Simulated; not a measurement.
# Relaxation around K on the B site in BN

K on the B site in BN, a crystal with space group P6₃mc: neutral, in a supercell of 128 atoms whose total spin moment was set to 2 μB. The atoms were relaxed with r²SCAN.

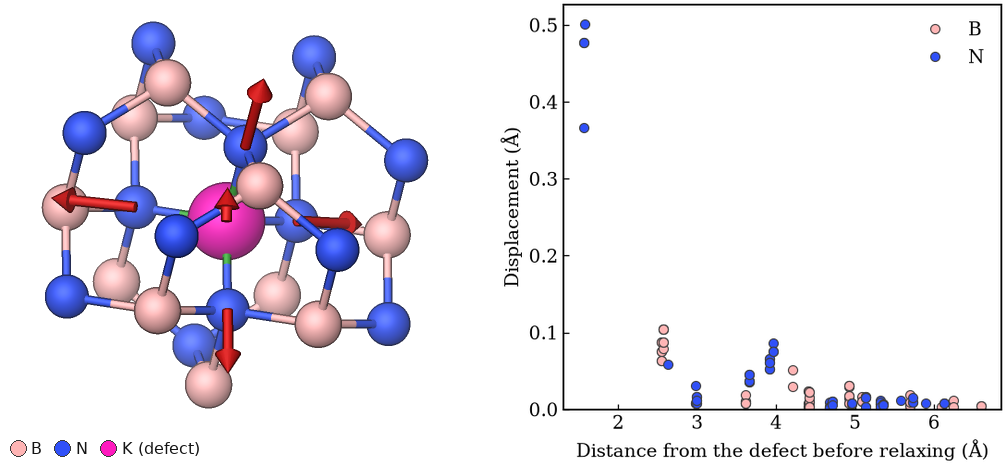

Left: the surroundings of the defect before relaxing, with arrows 3 times as long as the displacements. Right: how far each other atom moves.

The nearest neighbours of the K atom are four N. Their distance from it grows from 1.56 to 2.03 Å on average. They don't all do so alike: afterwards they lie between 1.98 and 2.10 Å away. K itself leaves the site's centre by 0.18 Å. The largest displacement of another atom is 0.50 Å; beyond 4.9 Å, half the shortest distance between a defect and its periodic image, no atom moves by more than 0.04 Å.

Measured cost: 13 min on 4 threads of Arm Neoverse V1, shared host (relaxation of atoms, r2SCAN, spin-polarised, KB63N64, 128 atoms, k-mesh 1×1×1, cutoff 500 eV).
